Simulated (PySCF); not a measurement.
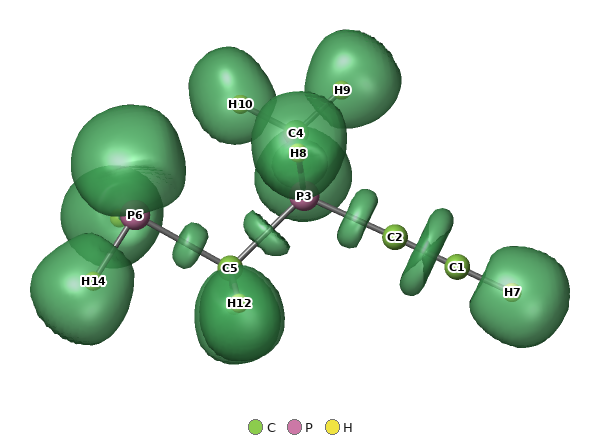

C$_{4}$H$_{9}$P$_{2}$ (charge +1). Isosurface of the electron localisation function at 0.85 (green), seen at a tilt. Only the valence region is drawn (cores and ρ < 0.01 e/Å³ removed).

Geometry: GFN2-xTB.

Theory: wB97X-D/def2-SVPD, SCF density, gas phase (PySCF).

Input file:

```
{"job": {"kind": "uv", "xc": "wB97X-D", "basis": "def2-SVPD", "nstates": 8, "ntriplets": 3}, "charge": 1, "multiplicity": 1}
C      2.880950    -1.491340    -0.004712
C      1.881363    -0.832933     0.120119
P      0.418982     0.102824     0.272643
C      0.588754     1.650045    -0.632377
C     -1.022809    -0.856883    -0.250551
P     -2.553829     0.220330     0.131956
H      3.762462    -2.061985    -0.103854
H      0.273835     0.387954     1.613254
H      1.464831     2.191860    -0.272676
H     -0.303202     2.261228    -0.483705
H      0.715229     1.438063    -1.696021
H     -1.056341    -1.767992     0.355428
H     -0.933593    -1.138783    -1.302641
H     -3.453417    -0.812356    -0.108060
H     -2.667629     0.717957    -1.166370
```

Launched as:

```sh
OMP_NUM_THREADS=1 python probes_run.py task.json out
```

> Identify the bonds, lone pairs and shells in this picture.

The surface consists of one region between bonded C–C atoms (shared pairs), four regions between bonded C–P atoms (shared pairs), nine regions around hydrogen nuclei and one lobe on P, pointing away from the bonds (lone pairs). Along the contacts the grid gives the following. C–C (1.20 Å): the ELF peaks at about 0.85 between the atoms: a multiple bond. C–P (1.74 Å): the ELF peaks at about 0.95 between the atoms: a covalent bond.

Cost: the TDDFT wB97X-D/def2-SVPD run behind this (15 atoms in its input) took 70 s of wall time on one thread of Arm Neoverse N1, with a peak memory of 0.85 GiB. The host was shared with other jobs.
